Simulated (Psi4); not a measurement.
# Single-point calculation, with input and output: ICl (part 1 of 2)

ICl (iodine monochloride), SMILES ClI, computed with LCCSD/def2-SVPD, RHF, core potentials def2 (Psi4 1.11).

The geometry comes from this level: GFN2-xTB.

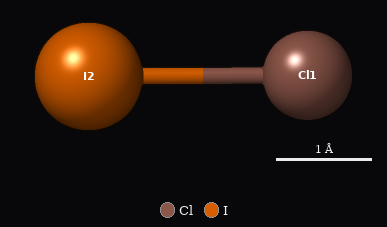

Figure 1. The input geometry (ball-and-stick view, seen on its broad side; atoms are numbered from 1 in the order of the input). Bond lengths as drawn: Cl–I 2.31 Å.

**The input (cli.py)**
```python
import psi4

psi4.set_memory('1600 MB')
psi4.set_num_threads(1)
psi4.core.set_output_file('psi4.out', False)

with open('cli.xyz') as f:
    atoms = ''.join(f.readlines()[2:])
mol = psi4.geometry('0 1\n' + atoms + '')

psi4.set_options({
    'num_frozen_docc': 9,
    'scf_type': 'pk',
    'guess': 'core',
    'basis_guess': True,
    'maxiter': 50,
})

e = psi4.energy('lccsd/def2-SVPD')
print(f'lccsd/def2-SVPD energy: {e:.10f} Eh')
```

**File cli.xyz**
```
2
ClI
Cl     0.000000     0.000000     0.000000
I      0.000000     0.000000     2.306520
```

Run on 1 thread of Intel Xeon @ 2.50GHz (Skylake/Cascade Lake), 12 GiB of memory available, shared host.

Run as:
```bash
python cli.py
```

**What the program printed**
```
//>>>>>>>>>>>>>>>>>>>>>>>>>>>>>>>>>>>//
  //    Guess SCF, def2-sv_p_ Basis    //
  //<<<<<<<<<<<<<<<<<<<<<<<<<<<<<<<<<<<//

   => Loading Basis Set <=

    Name: DEF2-SV_P_
    Role: ORBITAL
    Keyword: BASIS

    !!!  WARNING: ECP capability is in beta. Please check occupations closely.  !!!

         ---------------------------------------------------------
                           SCF Castup computation
         ---------------------------------------------------------
                                   SCF
                              RHF Reference
                        1 Threads,   1525 MiB Core
         ---------------------------------------------------------

  ==> Geometry <==

    Molecular point group: c2v
    Full point group: C_inf_v

    Geometry (in Angstrom), charge = 0, multiplicity = 1:

       Center              X                  Y                   Z               Mass
    ------------   -----------------  -----------------  -----------------  -----------------
         CL           0.000000000000     0.000000000000    -1.808251626898    34.968852682000
         I            0.000000000000     0.000000000000     0.498268373102   126.904471900000

  Running in c2v symmetry.

  Rotational constants: A = ************  B =      0.11558  C =      0.11558 [cm^-1]
  Rotational constants: A = ************  B =   3465.13155  C =   3465.13155 [MHz]
  Nuclear repulsion =   97.506336183839736

  Charge       = 0
  Multiplicity = 1
  Electrons    = 42
  Nalpha       = 21
  Nbeta        = 21

  ==> Algorithm <==

  SCF Algorithm Type is PK.
  DIIS enabled.
  MOM disabled.
  Fractional occupation disabled.
  Guess Type is CORE.
  Energy threshold   = 1.00e-08
  Density threshold  = 1.00e-08
  Integral threshold = 1.00e-12

  ==> Primary Basis <==

  Basis Set: DEF2-SV_P_
    Blend: DEF2-SV_P_
    Number of shells: 18
    Number of basis functions: 44
    Number of Cartesian functions: 47
    Spherical Harmonics?: true
    Max angular momentum: 2

  Core potential: DEF2-SV_P_
    Number of shells: 4
    Number of ECP primitives: 29
    Number of ECP core electrons: 28
    Max angular momentum: 3

  ==> Integral Setup <==

  Using in-core PK algorithm.
   Calculation information:
      Number of atoms:                   2
      Number of AO shells:              18
      Number of primitives:             41
      Number of atomic orbitals:        47
      Number of basis functions:        44

      Integral cutoff                 1.00e-12
      Number of threads:                 1

  Performing in-core PK
  Using 981090 doubles for integral storage.
  We computed 14193 shell quartets total.
  Whereas there are 14706 unique shell quartets.

  ==> DiskJK: Disk-Based J/K Matrices <==

    J tasked:                  Yes
    K tasked:                  Yes
    wK tasked:                  No
    Memory [MiB]:             1144
    Schwarz Cutoff:          1E-12

  Minimum eigenvalue in the overlap matrix is 3.6106592504E-02.
  Reciprocal condition number of the overlap matrix is 1.1629582981E-02.
    Using symmetric orthogonalization.

  ==> Pre-Iterations <==

  SCF Guess: Core (One-Electron) Hamiltonian.

   -------------------------------------------------------
    Irrep   Nso     Nmo     Nalpha   Nbeta   Ndocc  Nsocc
   -------------------------------------------------------
     A1        21      21      10      10      10       0
     A2         3       3       1       1       1       0
     B1        10      10       5       5       5       0
     B2        10      10       5       5       5       0
   -------------------------------------------------------
    Total      44      44      21      21      21       0
   -------------------------------------------------------

  ==> Iterations <==

                        Total Energy        Delta E     RMS |[F,P]|

    Occupation by irrep:
             A1    A2    B1    B2
    DOCC [    11,    1,    4,    5 ]
    NA   [    11,    1,    4,    5 ]
    NB   [    11,    1,    4,    5 ]

   @RHF iter   1:  -739.99412568155958   -7.39994e+02   4.69068e-01 ADIIS
    Occupation by irrep:
             A1    A2    B1    B2
    DOCC [    10,    1,    5,    5 ]
    NA   [    10,    1,    5,    5 ]
    NB   [    10,    1,    5,    5 ]

   @RHF iter   2:  -750.87885399958213   -1.08847e+01   9.36098e-02 DIIS/ADIIS
   @RHF iter   3:  -750.87439959150618    4.45441e-03   1.17310e-01 ADIIS
   @RHF iter   4:  -755.91956220197892   -5.04516e+00   1.26481e-02 DIIS/ADIIS
   @RHF iter   5:  -755.98181795947437   -6.22558e-02   4.99640e-03 DIIS/ADIIS
   @RHF iter   6:  -755.99086981984078   -9.05186e-03   7.33568e-04 DIIS/ADIIS
   @RHF iter   7:  -755.99124779131671   -3.77971e-04   1.58613e-04 DIIS/ADIIS
   @RHF iter   8:  -755.99125990535708   -1.21140e-05   3.62516e-05 DIIS
   @RHF iter   9:  -755.99126096864256   -1.06329e-06   1.31186e-05 DIIS
   @RHF iter  10:  -755.99126105491973   -8.62772e-08   4.07029e-06 DIIS
   @RHF iter  11:  -755.99126106683696   -1.19172e-08   3.73464e-07 DIIS
   @RHF iter  12:  -755.99126106697588   -1.38925e-10   5.43791e-08 DIIS
   @RHF iter  13:  -755.99126106697827   -2.38742e-12   1.42824e-08 DIIS
   @RHF iter  14:  -755.99126106697861   -3.41061e-13   1.05615e-09 DIIS
  Energy and wave function converged.

  ==> Post-Iterations <==

    Orbital Energies [Eh]
    ---------------------

    Doubly Occupied:

       1A1  -104.820030     2A1   -10.581802     3A1    -8.056854
       1B2    -8.052520     1B1    -8.052520     4A1    -7.785747
       5A1    -5.646965     2B1    -5.627129     2B2    -5.627129
       6A1    -2.342886     3B1    -2.334650     3B2    -2.334650
       7A1    -2.314198     1A2    -2.314198     8A1    -1.117874
       9A1    -0.888736    10A1    -0.528155     4B1    -0.508476
       4B2    -0.508476     5B1    -0.384569     5B2    -0.384569

    Virtual:

      11A1     0.010683    12A1     0.400488    13A1     0.479224
       6B1     0.537698     6B2     0.537698     7B2     0.558855
       7B1     0.558855     2A2     0.581963    14A1     0.581963
      15A1     0.672074    16A1     0.808441     3A2     1.023801
      17A1     1.023801     8B2     1.041452     8B1     1.041452
      18A1     1.101707     9B1     1.187339     9B2     1.187339
      19A1     1.526022    10B1    19.099362    10B2    19.099362
      20A1    19.251436    21A1    56.339789

    Final Occupation by Irrep:
             A1    A2    B1    B2
    DOCC [    10,    1,    5,    5 ]
    NA   [    10,    1,    5,    5 ]
    NB   [    10,    1,    5,    5 ]

  @RHF Final Energy:  -755.99126106697861

   => Energetics <=

    Nuclear Repulsion Energy =             97.5063361838397356
    One-Electron Energy =               -1346.5709273692652914
    Two-Electron Energy =                 493.0733301184470179
    Total Energy =                       -755.9912610669784954

Computation Completed

  //>>>>>>>>>>>>>>>>>>>>>>>>>>>>>>>>>>>//
  //                SCF                //
  //<<<<<<<<<<<<<<<<<<<<<<<<<<<<<<<<<<<//

   => Loading Basis Set <=

    Name: DEF2-SVPD
    Role: ORBITAL
    Keyword: BASIS

    !!!  WARNING: ECP capability is in beta. Please check occupations closely.  !!!

         ---------------------------------------------------------
                                   SCF
                              RHF Reference
                        1 Threads,   1525 MiB Core
         ---------------------------------------------------------

  ==> Geometry <==

    Molecular point group: c2v
    Full point group: C_inf_v

    Geometry (in Angstrom), charge = 0, multiplicity = 1:

       Center              X                  Y                   Z               Mass
    ------------   -----------------  -----------------  -----------------  -----------------
         CL           0.000000000000     0.000000000000    -1.808251626898    34.968852682000
         I            0.000000000000     0.000000000000     0.498268373102   126.904471900000

  Running in c2v symmetry.

  Rotational constants: A = ************  B =      0.11558  C =      0.11558 [cm^-1]
  Rotational constants: A = ************  B =   3465.13155  C =   3465.13155 [MHz]
  Nuclear repulsion =   97.506336183839736

  Charge       = 0
  Multiplicity = 1
  Electrons    = 42
  Nalpha       = 21
  Nbeta        = 21

  ==> Algorithm <==

  SCF Algorithm Type is PK.
  DIIS enabled.
  MOM disabled.
  Fractional occupation disabled.
  Guess Type is CORE.
  Energy threshold   = 1.00e-08
  Density threshold  = 1.00e-08
  Integral threshold = 1.00e-12

  ==> Primary Basis <==

  Basis Set: DEF2-SVPD
    Blend: DEF2-SVPD
    Number of shells: 24
    Number of basis functions: 62
    Number of Cartesian functions: 67
    Spherical Harmonics?: true
    Max angular momentum: 2

  Core potential: DEF2-SVPD
    Number of shells: 4
    Number of ECP primitives: 29
    Number of ECP core electrons: 28
    Max angular momentum: 3

  Computing basis projection from DEF2-SV_P_ to DEF2-SVPD

  ==> Integral Setup <==

  Using in-core PK algorithm.
   Calculation information:
      Number of atoms:                   2
      Number of AO shells:              24
      Number of primitives:             47
      Number of atomic orbitals:        67
      Number of basis functions:        62

      Integral cutoff                 1.00e-12
      Number of threads:                 1

  Performing in-core PK
  Using 3816162 doubles for integral storage.
  We computed 44310 shell quartets total.
  Whereas there are 45150 unique shell quartets.

  ==> DiskJK: Disk-Based J/K Matrices <==

    J tasked:                  Yes
    K tasked:                  Yes
    wK tasked:                  No
    Memory [MiB]:             1144
    Schwarz Cutoff:          1E-12

  Minimum eigenvalue in the overlap matrix is 4.4764876211E-03.
  Reciprocal condition number of the overlap matrix is 1.0204491510E-03.
    Using symmetric orthogonalization.

  ==> Pre-Iterations <==

  SCF Guess: Orbitals guess was supplied from a previous computation.
```

Timing: the Psi4 run behind this (2 atoms in its input) needed 5.7 s of wall time on one thread of Intel Xeon Platinum 8175M (Skylake/Cascade Lake). The machine was shared with other jobs.
